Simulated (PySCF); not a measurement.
**C4H12BFSi: density, localisation and related maps**

Input file:

```
{"job": {"kind": "nmr", "xc": "PBE0", "basis": "pcSseg-1"}, "charge": 0, "multiplicity": 1}
B     -1.000550     1.594149    -0.057061
C     -1.259492     0.050915     0.311640
C     -2.427360    -0.566151    -0.459229
C      0.045135    -0.694530    -0.007745
C      1.190417     0.089586     0.611084
F      0.928977     1.449606     0.319876
Si     2.942720    -0.320102    -0.053831
H     -1.270887     2.432261     0.715280
H     -0.913013     1.879377    -1.191457
H     -1.463549    -0.081072     1.380994
H     -2.539334    -1.623264    -0.217917
H     -3.353683    -0.055825    -0.206051
H     -2.269843    -0.471265    -1.531443
H      0.047612    -1.714040     0.383827
H      0.176107    -0.741826    -1.091511
H      1.130592     0.035810     1.704544
H      3.211494    -1.715174     0.292266
H      3.893156     0.583401     0.589555
H      2.921697    -0.122604    -1.500282
```

Run with:

```sh
OMP_NUM_THREADS=1 python probes_run.py task.json out
```

Geometry: GFN2-xTB.

Method: PySCF 2.14.0, PBE0/pcSseg-1, SCF density, gas phase, non-relativistic.

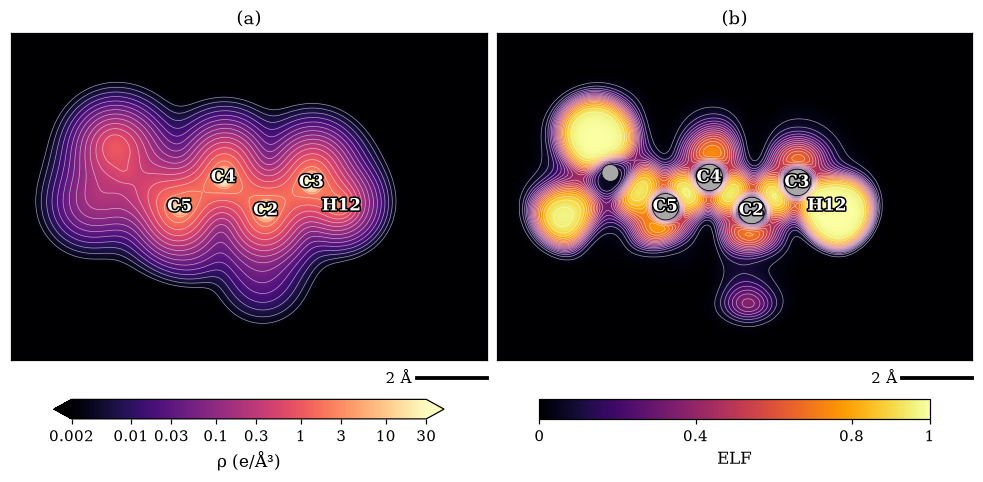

Figure 1. (a) total electron density; (b) ELF on the plane of atoms C2, C3 and H12. Grey discs cover the atomic cores in the ELF map.

**What do the fields say about this system?**

The plane passes through C and H nuclei.
C–C (1.52 Å): ρ at the midpoint is about 1.7 e/Å³; the ELF peaks at about 0.95 between the atoms; localised, covalent bonding.
C–H (1.09 Å): ρ is about 2 e/Å³ halfway; the ELF climbs to about 1 towards the hydrogen, as it does in any bond to H (a covalent bond by its length).

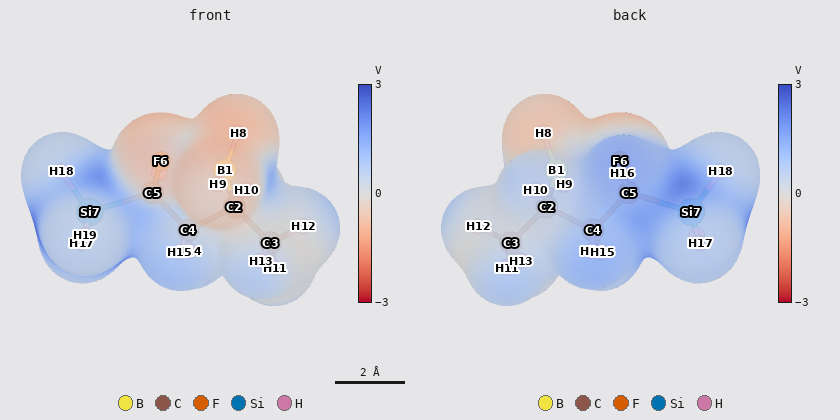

Figure 2. The molecular electrostatic potential painted on the density surface at 0.004 e/bohr³, seen from the front and from behind; red is negative and blue positive.

**Describe the electrostatic potential map.**

The most negative region (about −0.9 V) lies over H9, the most positive (about +2.2 V) over Si7.

The PBE0/pcSseg-1 NMR shielding run behind this (19 atoms in its input) took 31 s (wall time) on one thread of Arm Neoverse V2, with a peak memory of 0.84 GiB. The host was shared, so the time is rough.
